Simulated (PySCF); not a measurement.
## Run report: C₃H₁₀Si, geometry relaxation

The run: geometry relaxation of C₃H₁₀Si, SMILES CCC[SiH3]. Method and program: PBE0-D3(BJ)/def2-SVP geometry optimisation from a GFN2-xTB Hessian, gas phase (PySCF 2.14.0).

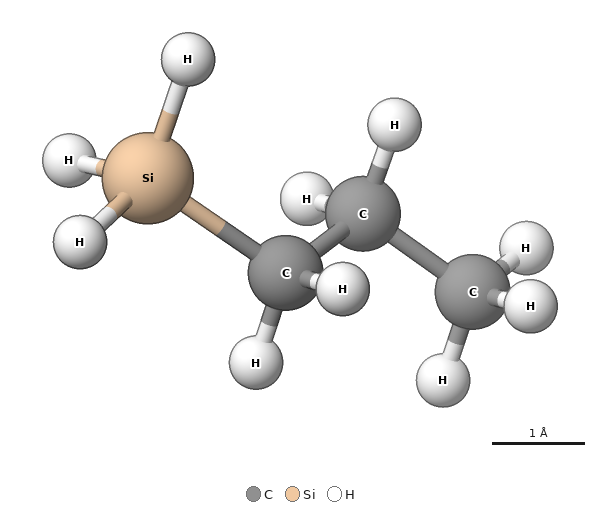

**Figure 1.** The starting structure (ball-and-stick view, seen at a tilt). Bond lengths as drawn: C–C 1.52 to 1.53 Å, C–H 1.09 Å, C–Si 1.90 Å and H–Si 1.46 Å.

The input
```
{"job": {"kind": "geom", "xc": "PBE0", "basis": "def2-SVP", "d3": "d3bj", "grid": 1, "maxiter": 40}, "charge": 0, "multiplicity": 1}
C     -2.057420    -0.196959     0.093829
C     -0.649751     0.022131     0.636782
C      0.405051    -0.054969    -0.463794
Si     2.175344     0.212855     0.173554
H     -2.136947    -1.176609    -0.373581
H     -2.299175     0.557417    -0.652495
H     -2.793148    -0.137317     0.893135
H     -0.436808    -0.731615     1.398529
H     -0.599331     1.000110     1.121247
H      0.332610    -1.028789    -0.953851
H      0.171677     0.689423    -1.228763
H      3.109028     0.125181    -0.951059
H      2.277674     1.534514     0.796965
H      2.500519    -0.815845     1.164405
```

The first line tells a small driver script what to run in PySCF; the rest is the geometry in Å.

Machine: 1 CPU thread, shared host.

Launched with:
```bash
OMP_NUM_THREADS=1 python <driver script> task.json out
```

Log
```
step      E/eV     max force
  0    -11139.83900   1.0468
  1    -11139.90066   0.1762
  2    -11139.90259   0.0212
```

Trajectory as extended XYZ (Å, eV, eV/Å), 3 frames, from step=0 to step=2
```
14
Properties=species:S:1:pos:R:3:forces:R:3 step=0 energy=-11139.83900
C    -2.0574   -0.1970    0.0938    0.5380   0.1070   0.3550
C    -0.6498    0.0221    0.6368   -0.2260  -0.1170  -0.5780
C     0.4051   -0.0550   -0.4638    0.1810   0.1210   0.6190
Si    2.1753    0.2129    0.1736   -0.9070  -0.1650  -0.4960
H    -2.1369   -1.1766   -0.3736   -0.0970  -0.3940  -0.2160
H    -2.2992    0.5574   -0.6525   -0.1610   0.2830  -0.3240
H    -2.7931   -0.1373    0.8931   -0.3760   0.0080   0.2700
H    -0.4368   -0.7316    1.3985    0.0780  -0.1780   0.3460
H    -0.5993    1.0001    1.1212    0.0340   0.2880   0.2720
H     0.3326   -1.0288   -0.9539    0.1140  -0.3450  -0.2250
H     0.1717    0.6894   -1.2288    0.0560   0.2730  -0.3220
H     3.1090    0.1252   -0.9511    0.4830  -0.0150  -0.3970
H     2.2777    1.5345    0.7970    0.0950   0.5320   0.2750
H     2.5005   -0.8158    1.1644    0.1860  -0.3970   0.4210
14
Properties=species:S:1:pos:R:3:forces:R:3 step=1 energy=-11139.90066
C    -2.0745   -0.1972    0.1032   -0.0940  -0.0220  -0.0790
C    -0.6653    0.0193    0.6270    0.0660   0.0330   0.1600
C     0.4037   -0.0545   -0.4610   -0.0170  -0.0280  -0.1500
Si    2.1674    0.2086    0.1547    0.0880   0.0220   0.0780
H    -2.1750   -1.1876   -0.3724    0.0030   0.0360   0.0180
H    -2.3376    0.5588   -0.6561    0.0080  -0.0270   0.0290
H    -2.8246   -0.1364    0.9079    0.0300   0.0000  -0.0110
H    -0.4462   -0.7294    1.4112   -0.0090   0.0410  -0.0400
H    -0.6088    1.0012    1.1332    0.0000  -0.0530  -0.0250
H     0.3572   -1.0361   -0.9705    0.0270   0.0510   0.0300
H     0.1953    0.6962   -1.2472    0.0360  -0.0330   0.0440
H     3.1709    0.1317   -0.9554   -0.0810  -0.0080  -0.0130
H     2.3044    1.5522    0.8051   -0.0270  -0.0210  -0.0170
H     2.5324   -0.8272    1.1751   -0.0310   0.0090  -0.0230
14
Properties=species:S:1:pos:R:3:forces:R:3 step=2 energy=-11139.90259
C    -2.0737   -0.1972    0.1007   -0.0150  -0.0010  -0.0030
C    -0.6635    0.0214    0.6284    0.0000  -0.0020   0.0080
C     0.4073   -0.0553   -0.4593   -0.0110   0.0030   0.0010
Si    2.1686    0.2095    0.1621   -0.0170  -0.0040  -0.0120
H    -2.1724   -1.1880   -0.3721    0.0010   0.0070   0.0040
H    -2.3354    0.5572   -0.6591    0.0020  -0.0060   0.0070
H    -2.8229   -0.1349    0.9056    0.0080  -0.0010  -0.0080
H    -0.4460   -0.7247    1.4134   -0.0010   0.0050  -0.0060
H    -0.6082    1.0033    1.1310    0.0000  -0.0050  -0.0030
H     0.3666   -1.0370   -0.9655    0.0090   0.0080   0.0060
H     0.2055    0.6942   -1.2461    0.0100  -0.0050   0.0100
H     3.1422    0.1340   -0.9715    0.0090   0.0030   0.0120
H     2.2991    1.5515    0.8143    0.0030  -0.0110  -0.0070
H     2.5320   -0.8343    1.1730    0.0020   0.0100  -0.0100
```

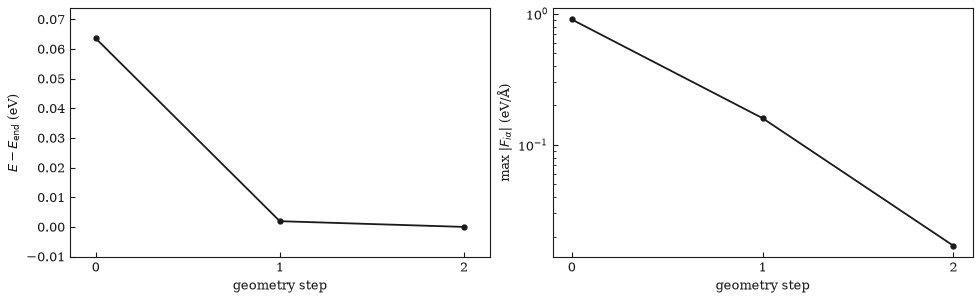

**Figure 2.** Progress of the relaxation, step by step (steps are counted from 0).

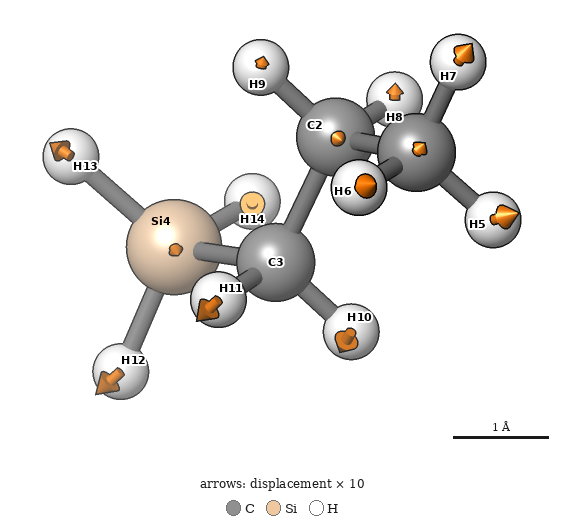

**Figure 3.** The starting structure with the displacements as orange arrows, magnified 10 times (ball-and-stick view, seen at a tilt). The two geometries are laid on each other by the best rigid fit. The energy falls by 0.064 eV in 2 geometry steps. The largest force component goes from 0.91 to 0.017 eV/Å. The atom that moves furthest after the best rigid fit is H12 (0.040 Å). Largest moves by element: H 0.040 Å, C 0.018 Å, Si 0.014 Å. Among the contacts that change: Si4–H12 1.464 → 1.496 Å, C3–Si4 1.900 → 1.886 Å, C1–H5 1.088 → 1.102 Å, C3–H10 1.093 → 1.105 Å. (Atoms are counted from 1 in the order of the input.)

Results in brief

```csv
quantity,value
outcome,converged
total energy,−409.383873 hartree
wall time,7.6 s
peak memory,0.45 GiB
```

Hardware used: one thread of Intel Xeon 6975P-C. The machine was shared with other jobs.
